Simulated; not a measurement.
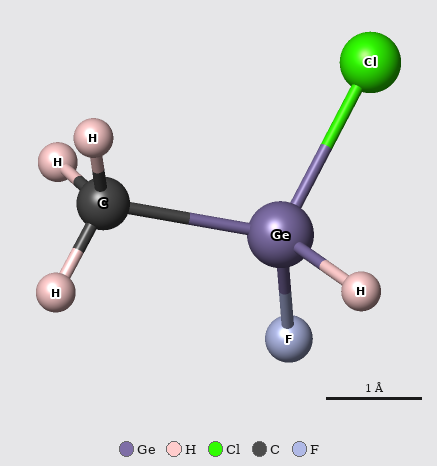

Figure 1. The input geometry (ball-and-stick view, seen at a tilt). Sticks mark near contacts.

Run report: CH4ClFGe, molecular dynamics (part 1 of 3)

- system: CH4ClFGe
- method: RHF/def2-SVP

It belongs to a series of runs on one base structure; here: dynamics from the start.

**Output**
```
Engine: dft, aarch64-unknown-linux-gnu
Functional definition: HF
  exchange = exact_x
  correlation = 0
1024 factors; integrals over basis functions are off by at most 3.6e-4 eV
mean field evaluation 1: about -72762.8213 eV, gradient 3.3e1 eV
mean field evaluation 2: about -72762.8591 eV, gradient 3.3e1 eV
mean field evaluation 4: about -72765.3171 eV, gradient 2.8e0 eV
mean field evaluation 8: about -72765.3467 eV, gradient 1.2e-4 eV
mean field -72765.34672796 eV, -2674.0771701292 hartree, gradient 1.7e-5 eV, S^2 0.000000; 0 other end points of the search recorded, 0 dependent functions left out
the calculation of the forces begins
reference -72765.34672796 eV, -2674.0771701292 hartree; 34, 34 occupied and 64, 64 virtual orbitals, 1024 factors
md step     0: t =     0.00 fs  T =   100.0 K  F+E_penalty+E_count = -72765.34672796 eV  E_kin = 0.077556 eV  conserved = -72765.26917196 eV  (34 SCF iters)
these checks for a lower state are left out or cut short: starts, cluster_reference, orbital_swaps, neighbouring_geometries, increment
1024 factors; integrals over basis functions are off by at most 3.6e-4 eV
mean field evaluation 16: about -72765.3464 eV, gradient 1.2e-5 eV
mean field -72765.34643487 eV, -2674.0771593582 hartree, gradient 1.1e-5 eV, S^2 0.000000; 0 other end points of the search recorded, 0 dependent functions left out
the calculation of the forces begins
reference -72765.34643487 eV, -2674.0771593582 hartree; 34, 34 occupied and 64, 64 virtual orbitals, 1024 factors
md step     1: t =     0.25 fs  T =    99.6 K  F+E_penalty+E_count = -72765.34643487 eV  E_kin = 0.077264 eV  conserved = -72765.26917107 eV  (26 SCF iters)
[... from here on the SCF iterations and repeated set-up lines of each step are left out, up to the last step ...]
md step     2: t =     0.50 fs  T =    98.5 K  F+E_penalty+E_count = -72765.34559331 eV  E_kin = 0.076425 eV  conserved = -72765.26916794 eV  (26 SCF iters)
md step     3: t =     0.75 fs  T =    96.8 K  F+E_penalty+E_count = -72765.34425432 eV  E_kin = 0.075092 eV  conserved = -72765.26916278 eV  (26 SCF iters)
md step     4: t =     1.00 fs  T =    94.6 K  F+E_penalty+E_count = -72765.34250089 eV  E_kin = 0.073345 eV  conserved = -72765.26915579 eV  (25 SCF iters)
md step     5: t =     1.25 fs  T =    91.9 K  F+E_penalty+E_count = -72765.34044212 eV  E_kin = 0.071294 eV  conserved = -72765.26914797 eV  (27 SCF iters)
md step     6: t =     1.50 fs  T =    89.0 K  F+E_penalty+E_count = -72765.33820259 eV  E_kin = 0.069063 eV  conserved = -72765.26913977 eV  (27 SCF iters)
md step     7: t =     1.75 fs  T =    86.1 K  F+E_penalty+E_count = -72765.33591198 eV  E_kin = 0.066780 eV  conserved = -72765.26913209 eV  (27 SCF iters)
md step     8: t =     2.00 fs  T =    83.3 K  F+E_penalty+E_count = -72765.33369242 eV  E_kin = 0.064568 eV  conserved = -72765.26912559 eV  (26 SCF iters)
md step     9: t =     2.25 fs  T =    80.6 K  F+E_penalty+E_count = -72765.33164716 eV  E_kin = 0.062528 eV  conserved = -72765.26912089 eV  (26 SCF iters)
md step    10: t =     2.50 fs  T =    78.3 K  F+E_penalty+E_count = -72765.32985101 eV  E_kin = 0.060735 eV  conserved = -72765.26911837 eV  (25 SCF iters)
md step    11: t =     2.75 fs  T =    76.4 K  F+E_penalty+E_count = -72765.32834411 eV  E_kin = 0.059229 eV  conserved = -72765.26911819 eV  (25 SCF iters)
md step    12: t =     3.00 fs  T =    74.8 K  F+E_penalty+E_count = -72765.32712960 eV  E_kin = 0.058013 eV  conserved = -72765.26912022 eV  (25 SCF iters)
md step    13: t =     3.25 fs  T =    73.6 K  F+E_penalty+E_count = -72765.32617564 eV  E_kin = 0.057056 eV  conserved = -72765.26912407 eV  (25 SCF iters)
md step    14: t =     3.50 fs  T =    72.6 K  F+E_penalty+E_count = -72765.32542128 eV  E_kin = 0.056298 eV  conserved = -72765.26912918 eV  (25 SCF iters)
md step    15: t =     3.75 fs  T =    71.8 K  F+E_penalty+E_count = -72765.32478535 eV  E_kin = 0.055658 eV  conserved = -72765.26913488 eV  (26 SCF iters)
md step    16: t =     4.00 fs  T =    71.0 K  F+E_penalty+E_count = -72765.32417725 eV  E_kin = 0.055046 eV  conserved = -72765.26914044 eV  (25 SCF iters)
md step    17: t =     4.25 fs  T =    70.1 K  F+E_penalty+E_count = -72765.32350801 eV  E_kin = 0.054374 eV  conserved = -72765.26914521 eV  (26 SCF iters)
md step    18: t =     4.50 fs  T =    69.1 K  F+E_penalty+E_count = -72765.32270067 eV  E_kin = 0.053565 eV  conserved = -72765.26914871 eV  (25 SCF iters)
md step    19: t =     4.75 fs  T =    67.8 K  F+E_penalty+E_count = -72765.32169835 eV  E_kin = 0.052563 eV  conserved = -72765.26915058 eV  (25 SCF iters)
md step    20: t =     5.00 fs  T =    66.2 K  F+E_penalty+E_count = -72765.32046979 eV  E_kin = 0.051336 eV  conserved = -72765.26915057 eV  (25 SCF iters)
md step    21: t =     5.25 fs  T =    64.3 K  F+E_penalty+E_count = -72765.31901216 eV  E_kin = 0.049883 eV  conserved = -72765.26914891 eV  (25 SCF iters)
md step    22: t =     5.50 fs  T =    62.2 K  F+E_penalty+E_count = -72765.31734993 eV  E_kin = 0.048227 eV  conserved = -72765.26914575 eV  (25 SCF iters)
md step    23: t =     5.75 fs  T =    59.8 K  F+E_penalty+E_count = -72765.31553193 eV  E_kin = 0.046416 eV  conserved = -72765.26914142 eV  (25 SCF iters)
md step    24: t =     6.00 fs  T =    57.4 K  F+E_penalty+E_count = -72765.31362606 eV  E_kin = 0.044518 eV  conserved = -72765.26913632 eV  (25 SCF iters)
md step    25: t =     6.25 fs  T =    54.9 K  F+E_penalty+E_count = -72765.31171246 eV  E_kin = 0.042612 eV  conserved = -72765.26913095 eV  (25 SCF iters)
md step    26: t =     6.50 fs  T =    52.6 K  F+E_penalty+E_count = -72765.30987612 eV  E_kin = 0.040784 eV  conserved = -72765.26912576 eV  (35 SCF iters)
md step    27: t =     6.75 fs  T =    50.4 K  F+E_penalty+E_count = -72765.30819932 eV  E_kin = 0.039115 eV  conserved = -72765.26912119 eV  (25 SCF iters)
md step    28: t =     7.00 fs  T =    48.6 K  F+E_penalty+E_count = -72765.30675465 eV  E_kin = 0.037677 eV  conserved = -72765.26911762 eV  (25 SCF iters)
md step    29: t =     7.25 fs  T =    47.1 K  F+E_penalty+E_count = -72765.30559907 eV  E_kin = 0.036528 eV  conserved = -72765.26911533 eV  (25 SCF iters)
md step    30: t =     7.50 fs  T =    46.0 K  F+E_penalty+E_count = -72765.30476916 eV  E_kin = 0.035702 eV  conserved = -72765.26911450 eV  (25 SCF iters)
md step    31: t =     7.75 fs  T =    45.4 K  F+E_penalty+E_count = -72765.30427814 eV  E_kin = 0.035214 eV  conserved = -72765.26911523 eV  (25 SCF iters)
md step    32: t =     8.00 fs  T =    45.2 K  F+E_penalty+E_count = -72765.30411456 eV  E_kin = 0.035052 eV  conserved = -72765.26911745 eV  (25 SCF iters)
md step    33: t =     8.25 fs  T =    45.4 K  F+E_penalty+E_count = -72765.30424286 eV  E_kin = 0.035181 eV  conserved = -72765.26912106 eV  (25 SCF iters)
md step    34: t =     8.50 fs  T =    45.8 K  F+E_penalty+E_count = -72765.30460571 eV  E_kin = 0.035544 eV  conserved = -72765.26912587 eV  (25 SCF iters)
md step    35: t =     8.75 fs  T =    46.5 K  F+E_penalty+E_count = -72765.30512787 eV  E_kin = 0.036065 eV  conserved = -72765.26913138 eV  (25 SCF iters)
md step    36: t =     9.00 fs  T =    47.3 K  F+E_penalty+E_count = -72765.30572213 eV  E_kin = 0.036659 eV  conserved = -72765.26913724 eV  (25 SCF iters)
md step    37: t =     9.25 fs  T =    48.0 K  F+E_penalty+E_count = -72765.30629582 eV  E_kin = 0.037232 eV  conserved = -72765.26914298 eV  (25 SCF iters)
md step    38: t =     9.50 fs  T =    48.6 K  F+E_penalty+E_count = -72765.30675849 eV  E_kin = 0.037695 eV  conserved = -72765.26914811 eV  (25 SCF iters)
md step    39: t =     9.75 fs  T =    49.0 K  F+E_penalty+E_count = -72765.30702974 eV  E_kin = 0.037968 eV  conserved = -72765.26915216 eV  (25 SCF iters)
md step    40: t =    10.00 fs  T =    49.0 K  F+E_penalty+E_count = -72765.30704674 eV  E_kin = 0.037989 eV  conserved = -72765.26915471 eV  (25 SCF iters)
md step    41: t =    10.25 fs  T =    48.6 K  F+E_penalty+E_count = -72765.30677065 eV  E_kin = 0.037719 eV  conserved = -72765.26915546 eV  (25 SCF iters)
md step    42: t =    10.50 fs  T =    47.9 K  F+E_penalty+E_count = -72765.30619133 eV  E_kin = 0.037147 eV  conserved = -72765.26915427 eV  (25 SCF iters)
md step    43: t =    10.75 fs  T =    46.8 K  F+E_penalty+E_count = -72765.30532955 eV  E_kin = 0.036296 eV  conserved = -72765.26915117 eV  (26 SCF iters)
md step    44: t =    11.00 fs  T =    45.4 K  F+E_penalty+E_count = -72765.30423624 eV  E_kin = 0.035214 eV  conserved = -72765.26914639 eV  (26 SCF iters)
md step    45: t =    11.25 fs  T =    43.8 K  F+E_penalty+E_count = -72765.30298871 eV  E_kin = 0.033979 eV  conserved = -72765.26914036 eV  (26 SCF iters)
md step    46: t =    11.50 fs  T =    42.1 K  F+E_penalty+E_count = -72765.30168363 eV  E_kin = 0.032688 eV  conserved = -72765.26913369 eV  (25 SCF iters)
md step    47: t =    11.75 fs  T =    40.5 K  F+E_penalty+E_count = -72765.30042757 eV  E_kin = 0.031445 eV  conserved = -72765.26912693 eV  (25 SCF iters)
md step    48: t =    12.00 fs  T =    39.1 K  F+E_penalty+E_count = -72765.29932644 eV  E_kin = 0.030357 eV  conserved = -72765.26912107 eV  (25 SCF iters)
md step    49: t =    12.25 fs  T =    38.1 K  F+E_penalty+E_count = -72765.29847337 eV  E_kin = 0.029515 eV  conserved = -72765.26911662 eV  (25 SCF iters)
md step    50: t =    12.50 fs  T =    37.4 K  F+E_penalty+E_count = -72765.29793896 eV  E_kin = 0.028990 eV  conserved = -72765.26911410 eV  (25 SCF iters)
md step    51: t =    12.75 fs  T =    37.2 K  F+E_penalty+E_count = -72765.29776321 eV  E_kin = 0.028822 eV  conserved = -72765.26911379 eV  (25 SCF iters)
md step    52: t =    13.00 fs  T =    37.4 K  F+E_penalty+E_count = -72765.29795117 eV  E_kin = 0.029015 eV  conserved = -72765.26911570 eV  (25 SCF iters)
md step    53: t =    13.25 fs  T =    38.1 K  F+E_penalty+E_count = -72765.29847261 eV  E_kin = 0.029540 eV  conserved = -72765.26911958 eV  (25 SCF iters)
md step    54: t =    13.50 fs  T =    39.1 K  F+E_penalty+E_count = -72765.29926584 eV  E_kin = 0.030336 eV  conserved = -72765.26912489 eV  (35 SCF iters)
md step    55: t =    13.75 fs  T =    40.4 K  F+E_penalty+E_count = -72765.30024545 eV  E_kin = 0.031318 eV  conserved = -72765.26913112 eV  (25 SCF iters)
md step    56: t =    14.00 fs  T =    41.8 K  F+E_penalty+E_count = -72765.30131196 eV  E_kin = 0.032387 eV  conserved = -72765.26913749 eV  (25 SCF iters)
md step    57: t =    14.25 fs  T =    43.1 K  F+E_penalty+E_count = -72765.30236344 eV  E_kin = 0.033442 eV  conserved = -72765.26914330 eV  (26 SCF iters)
md step    58: t =    14.50 fs  T =    44.3 K  F+E_penalty+E_count = -72765.30330655 eV  E_kin = 0.034391 eV  conserved = -72765.26914793 eV  (26 SCF iters)
md step    59: t =    14.75 fs  T =    45.3 K  F+E_penalty+E_count = -72765.30406631 eV  E_kin = 0.035158 eV  conserved = -72765.26915094 eV  (26 SCF iters)
md step    60: t =    15.00 fs  T =    46.0 K  F+E_penalty+E_count = -72765.30459327 eV  E_kin = 0.035695 eV  conserved = -72765.26915206 eV  (26 SCF iters)
md step    61: t =    15.25 fs  T =    46.4 K  F+E_penalty+E_count = -72765.30486772 eV  E_kin = 0.035982 eV  conserved = -72765.26915125 eV  (26 SCF iters)
md step    62: t =    15.50 fs  T =    46.5 K  F+E_penalty+E_count = -72765.30490067 eV  E_kin = 0.036029 eV  conserved = -72765.26914864 eV  (26 SCF iters)
md step    63: t =    15.75 fs  T =    46.3 K  F+E_penalty+E_count = -72765.30473169 eV  E_kin = 0.035876 eV  conserved = -72765.26914455 eV  (26 SCF iters)
md step    64: t =    16.00 fs  T =    45.9 K  F+E_penalty+E_count = -72765.30442422 eV  E_kin = 0.035586 eV  conserved = -72765.26913939 eV  (26 SCF iters)
md step    65: t =    16.25 fs  T =    45.4 K  F+E_penalty+E_count = -72765.30405914 eV  E_kin = 0.035239 eV  conserved = -72765.26913378 eV  (26 SCF iters)
md step    66: t =    16.50 fs  T =    45.0 K  F+E_penalty+E_count = -72765.30372648 eV  E_kin = 0.034924 eV  conserved = -72765.26912799 eV  (25 SCF iters)
md step    67: t =    16.75 fs  T =    44.8 K  F+E_penalty+E_count = -72765.30351797 eV  E_kin = 0.034734 eV  conserved = -72765.26912263 eV  (25 SCF iters)
md step    68: t =    17.00 fs  T =    44.8 K  F+E_penalty+E_count = -72765.30351859 eV  E_kin = 0.034751 eV  conserved = -72765.26911817 eV  (25 SCF iters)
md step    69: t =    17.25 fs  T =    45.2 K  F+E_penalty+E_count = -72765.30379951 eV  E_kin = 0.035049 eV  conserved = -72765.26911493 eV  (25 SCF iters)
md step    70: t =    17.50 fs  T =    46.0 K  F+E_penalty+E_count = -72765.30441223 eV  E_kin = 0.035677 eV  conserved = -72765.26911321 eV  (25 SCF iters)
md step    71: t =    17.75 fs  T =    47.3 K  F+E_penalty+E_count = -72765.30538422 eV  E_kin = 0.036663 eV  conserved = -72765.26911316 eV  (25 SCF iters)
md step    72: t =    18.00 fs  T =    49.0 K  F+E_penalty+E_count = -72765.30671636 eV  E_kin = 0.038008 eV  conserved = -72765.26911484 eV  (25 SCF iters)
md step    73: t =    18.25 fs  T =    51.2 K  F+E_penalty+E_count = -72765.30838220 eV  E_kin = 0.039686 eV  conserved = -72765.26911813 eV  (25 SCF iters)
md step    74: t =    18.50 fs  T =    53.7 K  F+E_penalty+E_count = -72765.31032922 eV  E_kin = 0.041645 eV  conserved = -72765.26912273 eV  (25 SCF iters)
md step    75: t =    18.75 fs  T =    56.5 K  F+E_penalty+E_count = -72765.31248229 eV  E_kin = 0.043810 eV  conserved = -72765.26912861 eV  (26 SCF iters)
md step    76: t =    19.00 fs  T =    59.4 K  F+E_penalty+E_count = -72765.31474773 eV  E_kin = 0.046087 eV  conserved = -72765.26913524 eV  (25 SCF iters)
md step    77: t =    19.25 fs  T =    62.4 K  F+E_penalty+E_count = -72765.31702001 eV  E_kin = 0.048373 eV  conserved = -72765.26914218 eV  (25 SCF iters)
md step    78: t =    19.50 fs  T =    65.2 K  F+E_penalty+E_count = -72765.31918889 eV  E_kin = 0.050556 eV  conserved = -72765.26914893 eV  (25 SCF iters)
md step    79: t =    19.75 fs  T =    67.7 K  F+E_penalty+E_count = -72765.32114748 eV  E_kin = 0.052531 eV  conserved = -72765.26915505 eV  (26 SCF iters)
md step    80: t =    20.00 fs  T =    69.9 K  F+E_penalty+E_count = -72765.32280010 eV  E_kin = 0.054202 eV  conserved = -72765.26916001 eV  (25 SCF iters)
md step    81: t =    20.25 fs  T =    71.6 K  F+E_penalty+E_count = -72765.32406986 eV  E_kin = 0.055493 eV  conserved = -72765.26916331 eV  (26 SCF iters)
md step    82: t =    20.50 fs  T =    72.7 K  F+E_penalty+E_count = -72765.32490525 eV  E_kin = 0.056352 eV  conserved = -72765.26916475 eV  (36 SCF iters)
md step    83: t =    20.75 fs  T =    73.2 K  F+E_penalty+E_count = -72765.32528454 eV  E_kin = 0.056757 eV  conserved = -72765.26916442 eV  (25 SCF iters)
md step    84: t =    21.00 fs  T =    73.1 K  F+E_penalty+E_count = -72765.32521698 eV  E_kin = 0.056717 eV  conserved = -72765.26916192 eV  (25 SCF iters)
md step    85: t =    21.25 fs  T =    72.6 K  F+E_penalty+E_count = -72765.32474327 eV  E_kin = 0.056274 eV  conserved = -72765.26915772 eV  (25 SCF iters)
md step    86: t =    21.50 fs  T =    71.6 K  F+E_penalty+E_count = -72765.32393088 eV  E_kin = 0.055492 eV  conserved = -72765.26915221 eV  (25 SCF iters)
md step    87: t =    21.75 fs  T =    70.2 K  F+E_penalty+E_count = -72765.32286755 eV  E_kin = 0.054461 eV  conserved = -72765.26914597 eV  (25 SCF iters)
md step    88: t =    22.00 fs  T =    68.7 K  F+E_penalty+E_count = -72765.32165252 eV  E_kin = 0.053277 eV  conserved = -72765.26913964 eV  (25 SCF iters)
md step    89: t =    22.25 fs  T =    67.1 K  F+E_penalty+E_count = -72765.32038626 eV  E_kin = 0.052042 eV  conserved = -72765.26913388 eV  (25 SCF iters)
md step    90: t =    22.50 fs  T =    65.6 K  F+E_penalty+E_count = -72765.31916029 eV  E_kin = 0.050845 eV  conserved = -72765.26912941 eV  (25 SCF iters)
md step    91: t =    22.75 fs  T =    64.2 K  F+E_penalty+E_count = -72765.31804746 eV  E_kin = 0.049759 eV  conserved = -72765.26912649 eV  (25 SCF iters)
md step    92: t =    23.00 fs  T =    63.0 K  F+E_penalty+E_count = -72765.31709539 eV  E_kin = 0.048832 eV  conserved = -72765.26912532 eV  (26 SCF iters)
md step    93: t =    23.25 fs  T =    62.0 K  F+E_penalty+E_count = -72765.31632262 eV  E_kin = 0.048082 eV  conserved = -72765.26912602 eV  (25 SCF iters)
md step    94: t =    23.50 fs  T =    61.2 K  F+E_penalty+E_count = -72765.31571817 eV  E_kin = 0.047499 eV  conserved = -72765.26912842 eV  (25 SCF iters)
md step    95: t =    23.75 fs  T =    60.7 K  F+E_penalty+E_count = -72765.31524471 eV  E_kin = 0.047046 eV  conserved = -72765.26913200 eV  (25 SCF iters)
md step    96: t =    24.00 fs  T =    60.2 K  F+E_penalty+E_count = -72765.31484521 eV  E_kin = 0.046666 eV  conserved = -72765.26913628 eV  (25 SCF iters)
md step    97: t =    24.25 fs  T =    59.7 K  F+E_penalty+E_count = -72765.31445111 eV  E_kin = 0.046291 eV  conserved = -72765.26914068 eV  (25 SCF iters)
md step    98: t =    24.50 fs  T =    59.1 K  F+E_penalty+E_count = -72765.31399168 eV  E_kin = 0.045852 eV  conserved = -72765.26914463 eV  (26 SCF iters)
```

Run time: the run behind this (8 atoms in its input) took 5.2 min on one thread of Arm Neoverse V1, with a peak memory of 0.19 GiB. The command was `dft run input.yaml --threads 1 --pin off --max-ram 2048MiB --backend cpu --events-out ev --progress --plain --runs-dir out`. The host was shared with other jobs. The program was a development build.
